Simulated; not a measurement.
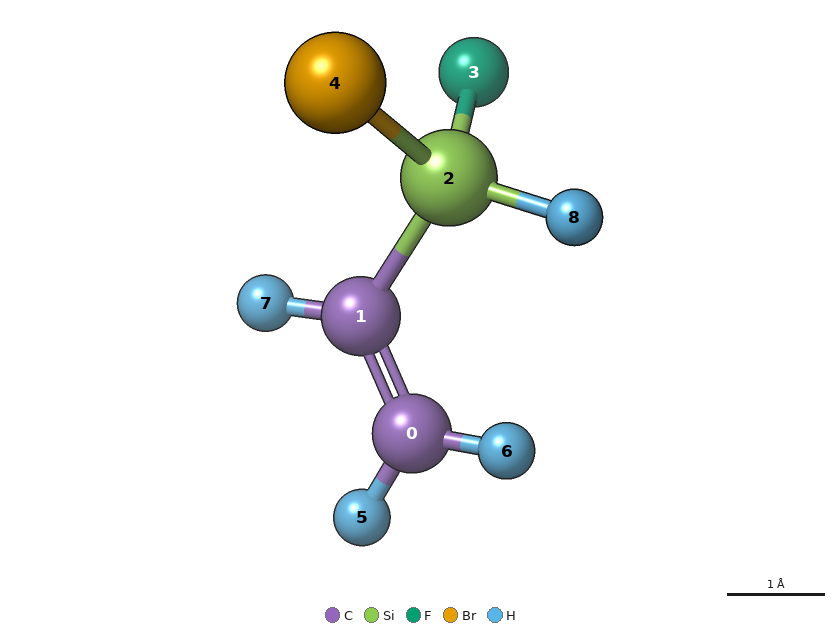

The structure as it stands in the input. Atoms are numbered from 0, in the order of the input.

Input:

```yaml
crystal:
  periodic: [false, false, false]
  atoms:
    - {symbol: C, position_ang: [-1.215799, 0.966190, -0.183837]}
    - {symbol: C, position_ang: [-0.240835, 0.211056, -0.683926]}
    - {symbol: Si, position_ang: [0.813390, -0.801763, 0.429127]}
    - {symbol: F, position_ang: [0.708676, -2.347076, 0.057245]}
    - {symbol: Br, position_ang: [2.939251, -0.239309, 0.207829]}
    - {symbol: H, position_ang: [-1.848238, 1.586551, -0.812043]}
    - {symbol: H, position_ang: [-1.424369, 0.999123, 0.882369]}
    - {symbol: H, position_ang: [-0.061572, 0.212194, -1.756579]}
    - {symbol: H, position_ang: [0.418095, -0.633165, 1.842617]}
basis:
  gaussian: {orbitals: def2-SVP}
hamiltonian: {xc: {name: revPBE}}
md: {timestep: 1 fs, n_steps: 20, ensemble: nvt_nose_hoover, temperature: 700, initial_velocities: maxwell_boltzmann, seed: 928}
```

It was started with:

```sh
dft run in.yaml --threads 2 --pin off --events-out ev --progress --plain --max-ram 32768MiB --backend cpu
```

Output (its end):

```
mean field -82758.14266597 eV, -3041.3056474904 hartree, gradient 1.2e-5 eV, S^2 0.000000; 1 other end points of the search recorded, 0 dependent functions left out
the calculation of the forces begins
reference -82758.14270692 eV, -3041.3056489956 hartree; 37, 37 occupied and 75, 75 virtual orbitals, 1237 factors
md step    20: t =    20.00 fs  T =   520.3 K  F+E_penalty+E_count = -82758.14266597 eV  E_kin = 0.470762 eV  conserved = -82757.67765913 eV  (29 SCF iters)
Total energy: -82758.14270692 eV, -3041.3056489956 hartree
Atom 0 at    -1.052271     0.971833    -0.116805 Å, force    -0.421561     0.905883     0.784060 eV/Å
Atom 1 at    -0.216846     0.165642    -0.768270 Å, force     0.743015    -0.299668     0.393087 eV/Å
Atom 2 at     0.834615    -0.821800     0.399675 Å, force    -0.677972    -1.510272    -0.802837 eV/Å
Atom 3 at     0.611560    -2.465232     0.076984 Å, force     0.395190     1.126942     0.274647 eV/Å
Atom 4 at     2.920385    -0.201239     0.214271 Å, force     0.999879     0.029911    -0.113908 eV/Å
Atom 5 at    -1.751881     1.631287    -0.631319 Å, force    -0.282575     0.418533    -0.165439 eV/Å
Atom 6 at    -0.968834     1.091516     0.983310 Å, force    -0.526443    -0.197367    -0.084780 eV/Å
Atom 7 at    -0.126368     0.263754    -1.844528 Å, force    -0.053327    -0.477653    -0.701564 eV/Å
Atom 8 at     0.431133    -0.580540     1.793069 Å, force    -0.176207     0.003691     0.416735 eV/Å
Dipole moment:    -0.246636     0.387610    -0.013405 e Å
```

Self-consistency was reached.

The run behind this (9 atoms in its input) needed 35 s on 2 threads of AMD EPYC 7R13. The host was shared with other jobs. The program was a development build.
